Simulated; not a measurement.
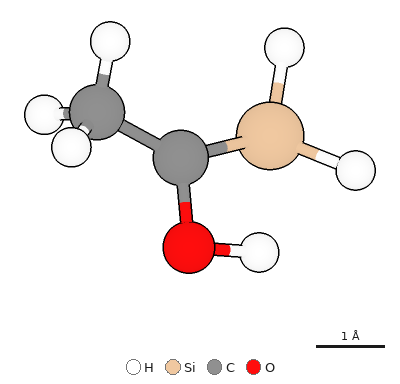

C2H6OSi, before the constrained relaxation. Style: ball-and-stick. Shown at a tilt.

The reaction that was planned forms H1–O5 and breaks H1–Si2 (atoms numbered from 1 in input order).

These are results of RKS PBE0-D4/def2-SVP, not measurements.

Input file:
```yaml
crystal:
  periodic: [false, false, false]
  atoms:
    - {symbol: H, position_ang: [-0.741200, 1.221300, -1.346000]}
    - {symbol: Si, position_ang: [0.665400, 1.455700, -0.116600]}
    - {symbol: C, position_ang: [-0.210000, -0.100700, -0.150800]}
    - {symbol: C, position_ang: [-0.307900, -1.314400, 0.691900]}
    - {symbol: O, position_ang: [-1.183200, 0.064500, -1.090400]}
    - {symbol: H, position_ang: [1.773100, 1.721300, 0.789300]}
    - {symbol: H, position_ang: [1.030600, 1.825900, -1.493300]}
    - {symbol: H, position_ang: [-0.868900, -1.114400, 1.607000]}
    - {symbol: H, position_ang: [-0.839900, -2.087600, 0.138900]}
    - {symbol: H, position_ang: [0.682100, -1.671700, 0.970000]}
basis:
  gaussian: {orbitals: def2-SVP}
hamiltonian: {xc: pbe0, dispersion: d4}
relax: {f_tol: 0.08, max_steps: 120, escape_saddle: false, constraints: [{distance: [0, 4]}, {distance: [0, 1]}]}
```

What does the optimiser find from here?

The optimiser took 17 steps. The atom that moves furthest after the best rigid fit is H7 (1.33 Å). By element the largest moves are H 1.33 Å, Si 0.39 Å, O 0.28 Å, C 0.18 Å. Near-neighbour distances that change, for instance: Si2–C3 1.786 → 1.967 Å, C3–O5 1.363 → 1.253 Å, Si2–H6 1.455 → 1.512 Å, Si2–H7 1.472 → 1.512 Å. Bond angles that change, for instance: C3–Si2–H6 123.0° → 106.0°, H6–Si2–H7 110.3° → 102.2°, C3–C4–H9 109.0° → 112.7°. The run took of the order of 60 core-seconds on a shared host.

The structure at the end:

```xyz
10

H    -1.0051    1.2552   -1.3085
Si    0.6586    1.5822   -0.4899
C    -0.3837   -0.0604   -0.1987
C    -0.2601   -1.3092    0.5812
O    -1.3961    0.1190   -0.9148
H     0.9570    2.1366    0.8850
H     2.0220    1.1163   -0.9496
H    -0.1919   -1.0465    1.6498
H    -1.0985   -1.9993    0.4117
H     0.6979   -1.7940    0.3339
```

After the run, drawn alike:

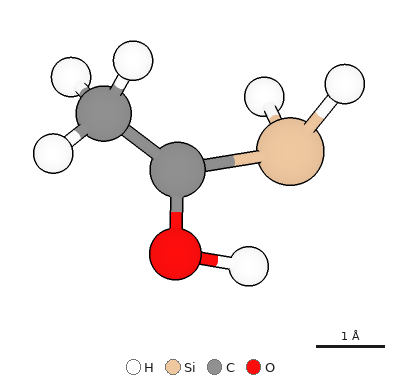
